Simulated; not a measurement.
C3H5NO: molecular dynamics (part 1 of 2)

- system: C3H5NO
- method: B97/6-311G**, RKS

The geometry comes from this level: PBE0-D4/def2-TZVP. Figures and captions count atoms from 1; the log counts them from 0 in places.

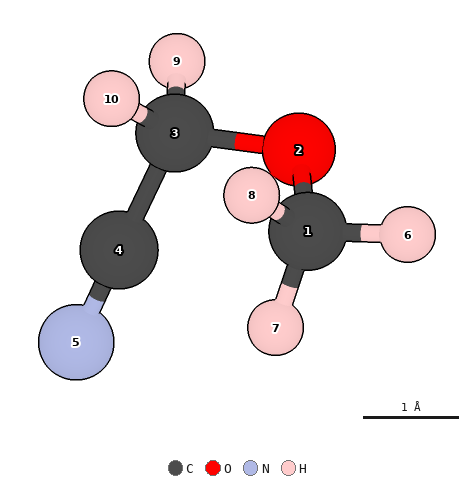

Fig. 1: The structure as given in the input (ball-and-stick view, seen at a tilt; atoms are numbered from 1 in the order of the input). Bond lengths as drawn: C–C 1.47 Å, C–H 1.09 to 1.10 Å, C–N 1.15 Å and C–O 1.39 to 1.41 Å.

**Input**
```yaml
basis:
  gaussian:
    orbitals: 6-311G_st__st_.json
crystal:
  periodic: [false, false, false]
  atoms:
    - {symbol: C, position_ang: [-1.341100, 0.199110, 0.152100]}
    - {symbol: O, position_ang: [-0.473260, -0.302690, -0.840000]}
    - {symbol: C, position_ang: [0.797320, -0.604320, -0.357810]}
    - {symbol: C, position_ang: [1.540660, 0.584770, 0.085690]}
    - {symbol: "N", position_ang: [2.106760, 1.520210, 0.439110]}
    - {symbol: H, position_ang: [-2.304540, 0.364860, -0.326950]}
    - {symbol: H, position_ang: [-0.975200, 1.147050, 0.563190]}
    - {symbol: H, position_ang: [-1.463610, -0.521860, 0.970710]}
    - {symbol: H, position_ang: [1.353170, -1.076370, -1.170700]}
    - {symbol: H, position_ang: [0.759830, -1.310760, 0.484670]}
total_charge: 0
magnetization:
  spin_polarized: false
hamiltonian:
  xc: {name: B97}
md:
  timestep: 0.5 fs
  n_steps: 30
  ensemble: nvt_nose_hoover
  temperature: 1500
  initial_velocities: maxwell_boltzmann
  seed: 445
```

Run on 1 thread of Arm Neoverse V1, 112 GiB of memory available, shared host.

Run as:
```bash
dft run in.yaml --threads 1 --pin off --max-ram 2610MiB --events-out events.jsonl --progress --plain --runs-dir runs
```

**Output**
```
Functional definition: B97
  name "B97"
  parameter cx = 0.1943
  parameter cx0 = 0.8094
  parameter cx1 = 0.5073
  parameter cx2 = 0.7481
  parameter css0 = 0.1737
  parameter css1 = 2.3487
  parameter css2 = -2.4868
  parameter cos0 = 0.9454
  parameter cos1 = 0.7471
  parameter cos2 = -4.5961
  exchange = spin_sum(e_x_unif_s*poly(b97_u_x, cx0, cx1, cx2)) + cx*exact_x
  correlation = spin_sum(e_c_pw_same_spin*poly(b97_u_same, css0, css1, css2))
      + integral(e_c_pw_opposite_spin*poly(b97_u_opposite, cos0, cos1, cos2))
966 factors; their error is unknown
mean field evaluation 1: about -6721.9457 eV, gradient 5.3e1 eV
mean field evaluation 2: about -6716.4291 eV, gradient 7.3e1 eV
mean field evaluation 4: about -6727.7296 eV, gradient 3.9e0 eV
mean field evaluation 8: about -6727.7633 eV, gradient 1.3e-1 eV
mean field evaluation 16: about -6727.7289 eV, gradient 4.6e-5 eV
mean field -6727.72894657 eV, -247.2394785679 hartree, gradient 4.6e-5 eV, S^2 0.000000; 0 other end points of the search recorded, 0 dependent functions left out
the calculation of the forces begins
reference -6727.72896723 eV, -247.2394793272 hartree; 19, 19 occupied and 101, 101 virtual orbitals, 966 factors
md step     0: t =     0.00 fs  T =  1500.0 K  F+E_penalty+E_count = -6727.72894657 eV  E_kin = 1.551120 eV  conserved = -6726.17782658 eV  (27 SCF iters)
these checks for a lower state are left out or cut short: starts, cluster_reference, orbital_swaps, neighbouring_geometries, increment
966 factors; their error is unknown
mean field -6727.66068094 eV, -247.2369698523 hartree, gradient 1.2e-5 eV, S^2 0.000000; 0 other end points of the search recorded, 0 dependent functions left out
the calculation of the forces begins
reference -6727.66070172 eV, -247.2369706160 hartree; 19, 19 occupied and 101, 101 virtual orbitals, 966 factors
md step     1: t =     0.50 fs  T =  1436.6 K  F+E_penalty+E_count = -6727.66068094 eV  E_kin = 1.485527 eV  conserved = -6726.17515472 eV  (30 SCF iters)
[... from here on the SCF iterations and repeated set-up lines of each step are left out, up to the last step ...]
md step     2: t =     1.00 fs  T =  1268.3 K  F+E_penalty+E_count = -6727.48304071 eV  E_kin = 1.311499 eV  conserved = -6726.17154602 eV  (30 SCF iters)
md step     3: t =     1.50 fs  T =  1043.9 K  F+E_penalty+E_count = -6727.24768829 eV  E_kin = 1.079521 eV  conserved = -6726.16818437 eV  (31 SCF iters)
md step     4: t =     2.00 fs  T =   811.6 K  F+E_penalty+E_count = -6727.00488022 eV  E_kin = 0.839258 eV  conserved = -6726.16566384 eV  (31 SCF iters)
md step     5: t =     2.50 fs  T =   608.7 K  F+E_penalty+E_count = -6726.79345111 eV  E_kin = 0.629401 eV  conserved = -6726.16412652 eV  (31 SCF iters)
md step     6: t =     3.00 fs  T =   458.8 K  F+E_penalty+E_count = -6726.63778965 eV  E_kin = 0.474476 eV  conserved = -6726.16343216 eV  (31 SCF iters)
md step     7: t =     3.50 fs  T =   373.4 K  F+E_penalty+E_count = -6726.54931632 eV  E_kin = 0.386138 eV  conserved = -6726.16334502 eV  (31 SCF iters)
md step     8: t =     4.00 fs  T =   354.1 K  F+E_penalty+E_count = -6726.52967475 eV  E_kin = 0.366200 eV  conserved = -6726.16369816 eV  (31 SCF iters)
md step     9: t =     4.50 fs  T =   395.5 K  F+E_penalty+E_count = -6726.57318380 eV  E_kin = 0.409009 eV  conserved = -6726.16447161 eV  (32 SCF iters)
md step    10: t =     5.00 fs  T =   485.4 K  F+E_penalty+E_count = -6726.66734350 eV  E_kin = 0.501976 eV  conserved = -6726.16576672 eV  (32 SCF iters)
md step    11: t =     5.50 fs  T =   604.0 K  F+E_penalty+E_count = -6726.79175229 eV  E_kin = 0.624602 eV  conserved = -6726.16769595 eV  (31 SCF iters)
md step    12: t =     6.00 fs  T =   723.0 K  F+E_penalty+E_count = -6726.91711125 eV  E_kin = 0.747650 eV  conserved = -6726.17020454 eV  (31 SCF iters)
md step    13: t =     6.50 fs  T =   807.7 K  F+E_penalty+E_count = -6727.00703356 eV  E_kin = 0.835191 eV  conserved = -6726.17283572 eV  (32 SCF iters)
md step    14: t =     7.00 fs  T =   824.7 K  F+E_penalty+E_count = -6727.02602584 eV  E_kin = 0.852760 eV  conserved = -6726.17454417 eV  (31 SCF iters)
md step    15: t =     7.50 fs  T =   757.7 K  F+E_penalty+E_count = -6726.95579165 eV  E_kin = 0.783486 eV  conserved = -6726.17387951 eV  (31 SCF iters)
md step    16: t =     8.00 fs  T =   626.5 K  F+E_penalty+E_count = -6726.81599558 eV  E_kin = 0.647883 eV  conserved = -6726.16996231 eV  (31 SCF iters)
md step    17: t =     8.50 fs  T =   495.5 K  F+E_penalty+E_count = -6726.67436012 eV  E_kin = 0.512423 eV  conserved = -6726.16402664 eV  (28 SCF iters)
md step    18: t =     9.00 fs  T =   451.9 K  F+E_penalty+E_count = -6726.62484385 eV  E_kin = 0.467345 eV  conserved = -6726.15980853 eV  (31 SCF iters)
md step    19: t =     9.50 fs  T =   554.2 K  F+E_penalty+E_count = -6726.73143761 eV  E_kin = 0.573074 eV  conserved = -6726.16092504 eV  (31 SCF iters)
md step    20: t =    10.00 fs  T =   785.7 K  F+E_penalty+E_count = -6726.97659334 eV  E_kin = 0.812452 eV  conserved = -6726.16706017 eV  (31 SCF iters)
md step    21: t =    10.50 fs  T =  1059.7 K  F+E_penalty+E_count = -6727.26635350 eV  E_kin = 1.095805 eV  conserved = -6726.17398096 eV  (31 SCF iters)
md step    22: t =    11.00 fs  T =  1274.2 K  F+E_penalty+E_count = -6727.49122190 eV  E_kin = 1.317599 eV  conserved = -6726.17772400 eV  (31 SCF iters)
md step    23: t =    11.50 fs  T =  1366.4 K  F+E_penalty+E_count = -6727.58558490 eV  E_kin = 1.413003 eV  conserved = -6726.17745074 eV  (31 SCF iters)
md step    24: t =    12.00 fs  T =  1329.6 K  F+E_penalty+E_count = -6727.54390902 eV  E_kin = 1.374931 eV  conserved = -6726.17463709 eV  (31 SCF iters)
md step    25: t =    12.50 fs  T =  1196.3 K  F+E_penalty+E_count = -6727.40174019 eV  E_kin = 1.237019 eV  conserved = -6726.17112974 eV  (31 SCF iters)
md step    26: t =    13.00 fs  T =  1013.1 K  F+E_penalty+E_count = -6727.20862860 eV  E_kin = 1.047595 eV  conserved = -6726.16810871 eV  (31 SCF iters)
md step    27: t =    13.50 fs  T =   823.0 K  F+E_penalty+E_count = -6727.00943800 eV  E_kin = 0.851098 eV  conserved = -6726.16598542 eV  (31 SCF iters)
md step    28: t =    14.00 fs  T =   657.8 K  F+E_penalty+E_count = -6726.83683627 eV  E_kin = 0.680266 eV  conserved = -6726.16469317 eV  (32 SCF iters)
md step    29: t =    14.50 fs  T =   537.4 K  F+E_penalty+E_count = -6726.71124176 eV  E_kin = 0.555747 eV  conserved = -6726.16401977 eV  (31 SCF iters)
these checks for a lower state are left out or cut short: starts, cluster_reference, orbital_swaps, neighbouring_geometries, increment
966 factors; their error is unknown
mean field -6726.64340637 eV, -247.1995857015 hartree, gradient 1.1e-5 eV, S^2 0.000000; 0 other end points of the search recorded, 0 dependent functions left out
the calculation of the forces begins
reference -6726.64342739 eV, -247.1995864740 hartree; 19, 19 occupied and 101, 101 virtual orbitals, 966 factors
966 factors; their error is unknown
mean field evaluation 256: about -6726.6771 eV, gradient 1.6e-1 eV
mean field -6726.64340637 eV, -247.1995857015 hartree, gradient 1.1e-5 eV, S^2 0.000000; 1 other end points of the search recorded, 0 dependent functions left out
the calculation of the forces begins
reference -6726.64342739 eV, -247.1995864740 hartree; 19, 19 occupied and 101, 101 virtual orbitals, 966 factors
md step    30: t =    15.00 fs  T =   472.4 K  F+E_penalty+E_count = -6726.64340637 eV  E_kin = 0.488464 eV  conserved = -6726.16382447 eV  (28 SCF iters)
```

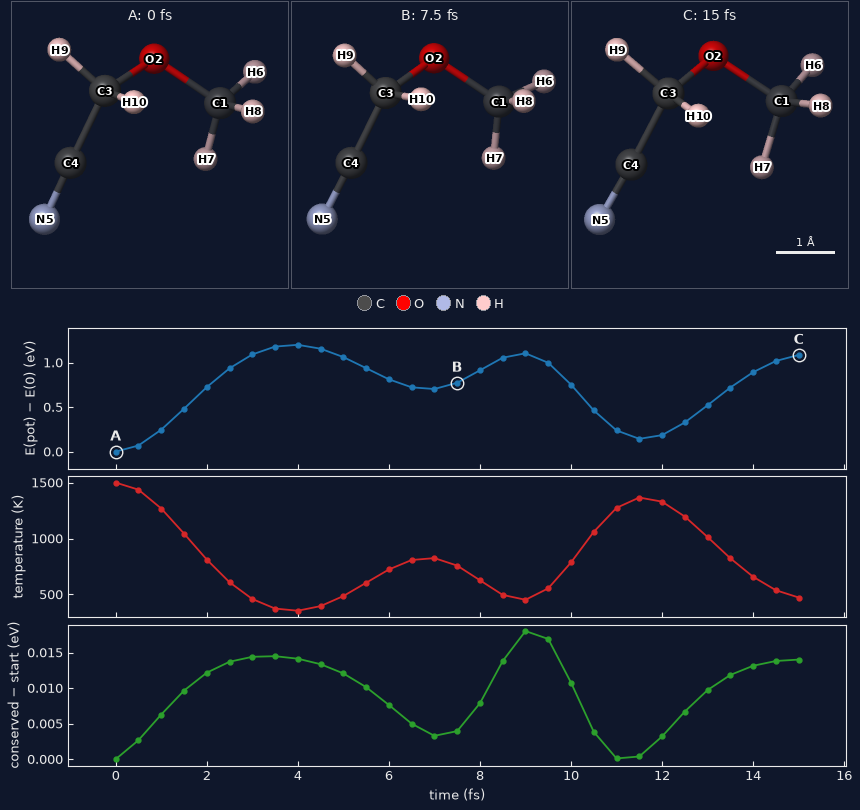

Fig. 2: Frames of the molecular dynamics (ball-and-stick, seen at a tilt) above the curves, on which the letters mark them. The trajectory kept here has 31 frames over 15 fs. The temperature starts at 1500 K, ranges from 354 to 1500 K and averages 838 K over the second half. The potential energy ends 1.086 eV above its first value. The conserved quantity stays within 0.018 eV. After an unweighted best fit of the last frame on the first, the root-mean-square displacement is 0.15 Å, and H7 has moved furthest (0.25 Å).

```
Total energy: -6726.64342739 eV, -247.1995864740 hartree
Atom 0 at    -1.366751     0.148894     0.152471 Å, force     1.034578    -0.849971     2.199112 eV/Å
Atom 1 at    -0.493279    -0.294537    -0.904307 Å, force     0.599531    -0.386605     2.066303 eV/Å
Atom 2 at     0.755856    -0.577529    -0.297559 Å, force     2.013449    -0.458304    -2.535475 eV/Å
Atom 3 at     1.521134     0.635970     0.097840 Å, force    -0.535132    -0.836588    -0.746405 eV/Å
Atom 4 at     2.193698     1.505742     0.423793 Å, force     0.603879     0.974047     0.368585 eV/Å
Atom 5 at    -2.291599     0.273863    -0.419897 Å, force    -0.162268     0.819270     0.856294 eV/Å
Atom 6 at    -0.799006     1.066536     0.746686 Å, force    -2.088458    -1.801695    -1.557121 eV/Å
Atom 7 at    -1.552236    -0.744621     1.043680 Å, force     0.521016     2.210214    -2.449564 eV/Å
Atom 8 at     1.420301    -1.137479    -1.143647 Å, force    -1.480592     1.061693     2.179425 eV/Å
Atom 9 at     0.734240    -1.114706     0.660496 Å, force    -0.506002    -0.732061    -0.381156 eV/Å
Dipole moment:    -0.399240    -0.526134     0.064338 e Å
```

**Trajectory as extended XYZ (Å, eV, eV/Å), 31 frames, from step=0 to step=30**
```
10
Properties=species:S:1:pos:R:3:forces:R:3 step=0 time_fs=0.0 energy=-6727.72895 temperature=1500.0
C    -1.3411    0.1991    0.1521   -0.1839   0.0869   0.1552
O    -0.4733   -0.3027   -0.8400   -0.1386  -0.0597  -0.3961
C     0.7973   -0.6043   -0.3578    0.1401  -0.2312   0.0092
C     1.5407    0.5848    0.0857   -0.1334  -0.3947  -0.1371
N     2.1068    1.5202    0.4391    0.3949   0.6703   0.2462
H    -2.3045    0.3649   -0.3270   -0.0746   0.0128  -0.0357
H    -0.9752    1.1470    0.5632   -0.0022   0.0888   0.0492
H    -1.4636   -0.5219    0.9707   -0.0347  -0.0593   0.0931
H     1.3532   -1.0764   -1.1707    0.0214  -0.0362  -0.0579
H     0.7598   -1.3108    0.4847    0.0109  -0.0776   0.0739
10
Properties=species:S:1:pos:R:3:forces:R:3 step=1 time_fs=0.5 energy=-6727.66068 temperature=1436.6
C    -1.3415    0.1982    0.1450    0.4171   0.0094   1.6786
O    -0.4719   -0.3050   -0.8382   -0.3374   0.1950  -0.6554
C     0.7944   -0.5974   -0.3551    0.6501  -0.8005  -0.6989
C     1.5397    0.5867    0.0859   -0.2674  -0.6219  -0.2046
N     2.1086    1.5179    0.4380    0.5534   0.9201   0.3349
H    -2.3027    0.3794   -0.2981   -0.4839  -0.0454  -0.4108
H    -0.9830    1.1754    0.5820   -0.1547  -0.7987  -0.2828
H    -1.4542   -0.5662    0.9790    0.0150   0.7950  -0.6083
H     1.3707   -1.1000   -1.1782   -0.4686   0.4596   0.5692
H     0.7435   -1.3112    0.4738    0.0764  -0.1126   0.2781
10
Properties=species:S:1:pos:R:3:forces:R:3 step=2 time_fs=1.0 energy=-6727.48304 temperature=1268.3
C    -1.3418    0.1973    0.1383    0.9407  -0.0801   2.8764
O    -0.4706   -0.3072   -0.8365   -0.5427   0.4423  -0.9075
C     0.7915   -0.5906   -0.3526    1.0611  -1.3055  -1.2204
C     1.5386    0.5884    0.0860   -0.3820  -0.8121  -0.2577
N     2.1105    1.5157    0.4369    0.6938   1.1360   0.4112
H    -2.3020    0.3938   -0.2703   -0.8547  -0.0953  -0.7393
H    -0.9911    1.2019    0.6002   -0.2258  -1.4923  -0.5572
H    -1.4448   -0.6087    0.9858    0.0205   1.4696  -1.0957
H     1.3871   -1.1225   -1.1844   -0.8552   0.8744   1.0331
H     0.7273   -1.3118    0.4635    0.1443  -0.1370   0.4573
10
Properties=species:S:1:pos:R:3:forces:R:3 step=3 time_fs=1.5 energy=-6727.24769 temperature=1043.9
C    -1.3419    0.1964    0.1321    1.3167  -0.1673   3.7564
O    -0.4694   -0.3094   -0.8349   -0.7456   0.6776  -1.1519
C     0.7889   -0.5841   -0.3502    1.3723  -1.7498  -1.5635
C     1.5375    0.5900    0.0861   -0.4682  -0.9525  -0.2916
N     2.1126    1.5137    0.4359    0.8083   1.3072   0.4711
H    -2.3033    0.4079   -0.2443   -1.1218  -0.1495  -0.9954
H    -0.9998    1.2248    0.6170   -0.2316  -2.0018  -0.7711
H    -1.4353   -0.6476    0.9899   -0.0036   1.9754  -1.4037
H     1.4015   -1.1429   -1.1881   -1.1412   1.2029   1.3475
H     0.7115   -1.3128    0.4544    0.2147  -0.1420   0.6024
10
Properties=species:S:1:pos:R:3:forces:R:3 step=4 time_fs=2.0 energy=-6727.00488 temperature=811.6
C    -1.3417    0.1954    0.1267    1.4917  -0.2366   4.3567
O    -0.4683   -0.3115   -0.8335   -0.9363   0.8965  -1.3887
C     0.7866   -0.5780   -0.3482    1.5925  -2.1451  -1.7520
C     1.5363    0.5915    0.0861   -0.5185  -1.0328  -0.3025
N     2.1148    1.5119    0.4350    0.8904   1.4252   0.5114
H    -2.3073    0.4218   -0.2206   -1.2321  -0.2223  -1.1667
H    -1.0090    1.2428    0.6320   -0.1900  -2.3541  -0.9294
H    -1.4258   -0.6818    0.9907   -0.0456   2.3401  -1.5746
H     1.4131   -1.1605   -1.1886   -1.3394   1.4505   1.5376
H     0.6962   -1.3142    0.4467    0.2872  -0.1215   0.7083
10
Properties=species:S:1:pos:R:3:forces:R:3 step=5 time_fs=2.5 energy=-6726.79345 temperature=608.7
C    -1.3413    0.1944    0.1221    1.4452  -0.2765   4.7280
O    -0.4674   -0.3134   -0.8324   -1.1054   1.0951  -1.6175
C     0.7846   -0.5723   -0.3466    1.7318  -2.5016  -1.8126
C     1.5350    0.5927    0.0861   -0.5277  -1.0463  -0.2878
N     2.1171    1.5104    0.4341    0.9353   1.4843   0.5301
H    -2.3143    0.4350   -0.1997   -1.1626  -0.3235  -1.2568
H    -1.0187    1.2553    0.6447   -0.1165  -2.5781  -1.0399
H    -1.4164   -0.7104    0.9878   -0.0976   2.5928  -1.6450
H     1.4215   -1.1746   -1.1854   -1.4637   1.6262   1.6276
H     0.6816   -1.3158    0.4407    0.3611  -0.0724   0.7739
10
Properties=species:S:1:pos:R:3:forces:R:3 step=6 time_fs=3.0 energy=-6726.63779 temperature=458.8
C    -1.3405    0.1933    0.1185    1.1965  -0.2854   4.9222
O    -0.4666   -0.3152   -0.8314   -1.2453   1.2703  -1.8373
C     0.7829   -0.5671   -0.3453    1.7977  -2.8229  -1.7692
C     1.5336    0.5937    0.0860   -0.4932  -0.9909  -0.2469
N     2.1196    1.5092    0.4334    0.9405   1.4828   0.5263
H    -2.3241    0.4476   -0.1819   -0.9289  -0.4542  -1.2824
H    -1.0286    1.2616    0.6550   -0.0222  -2.6974  -1.1092
H    -1.4073   -0.7329    0.9809   -0.1552   2.7567  -1.6412
H     1.4264   -1.1847   -1.1783   -1.5249   1.7373   1.6357
H     0.6679   -1.3176    0.4365    0.4348   0.0037   0.8021
10
Properties=species:S:1:pos:R:3:forces:R:3 step=7 time_fs=3.5 energy=-6726.54932 temperature=373.4
C    -1.3395    0.1922    0.1159    0.7966  -0.2725   4.9824
O    -0.4660   -0.3168   -0.8308   -1.3506   1.4198  -2.0464
C     0.7816   -0.5624   -0.3444    1.7936  -3.1039  -1.6400
C     1.5321    0.5945    0.0858   -0.4155  -0.8688  -0.1810
N     2.1223    1.5082    0.4327    0.9062   1.4225   0.5009
H    -2.3360    0.4590   -0.1671   -0.5769  -0.6057  -1.2652
H    -1.0387    1.2614    0.6626    0.0855  -2.7268  -1.1415
H    -1.3985   -0.7487    0.9701   -0.2166   2.8468  -1.5795
H     1.4277   -1.1908   -1.1673   -1.5287   1.7870   1.5718
H     0.6552   -1.3194    0.4343    0.5065   0.1016   0.7984
10
Properties=species:S:1:pos:R:3:forces:R:3 step=8 time_fs=4.0 energy=-6726.52967 temperature=354.1
C    -1.3384    0.1910    0.1143    0.3102  -0.2540   4.9357
O    -0.4656   -0.3182   -0.8304   -1.4182   1.5422  -2.2422
C     0.7806   -0.5584   -0.3438    1.7184  -3.3312  -1.4357
C     1.5305    0.5951    0.0856   -0.2981  -0.6870  -0.0930
N     2.1251    1.5074    0.4321    0.8347   1.3091   0.4558
H    -2.3494    0.4690   -0.1553   -0.1665  -0.7631  -1.2248
H    -1.0485    1.2547    0.6675    0.2025  -2.6717  -1.1371
H    -1.3902   -0.7577    0.9555   -0.2815   2.8691  -1.4671
H     1.4253   -1.1925   -1.1525   -1.4751   1.7735   1.4383
H     0.6437   -1.3210    0.4340    0.5737   0.2132   0.7702
10
Properties=species:S:1:pos:R:3:forces:R:3 step=9 time_fs=4.5 energy=-6726.57318 temperature=395.5
C    -1.3372    0.1898    0.1137   -0.2027  -0.2481   4.7896
O    -0.4654   -0.3193   -0.8304   -1.4472   1.6368  -2.4218
C     0.7800   -0.5551   -0.3435    1.5660  -3.4837  -1.1588
C     1.5288    0.5956    0.0854   -0.1474  -0.4563   0.0123
N     2.1281    1.5069    0.4316    0.7311   1.1514   0.3945
H    -2.3631    0.4771   -0.1464    0.2466  -0.9101  -1.1747
H    -1.0578    1.2417    0.6697    0.3274  -2.5278  -1.0924
H    -1.3826   -0.7598    0.9373   -0.3499   2.8200  -1.3033
H     1.4194   -1.1900   -1.1343   -1.3578   1.6886   1.2296
H     0.6336   -1.3220    0.4355    0.6339   0.3292   0.7251
```

The run behind this (10 atoms in its input) took 5.3 min (wall time) on one thread of Arm Neoverse V1. The machine was shared, and the program was a development build.
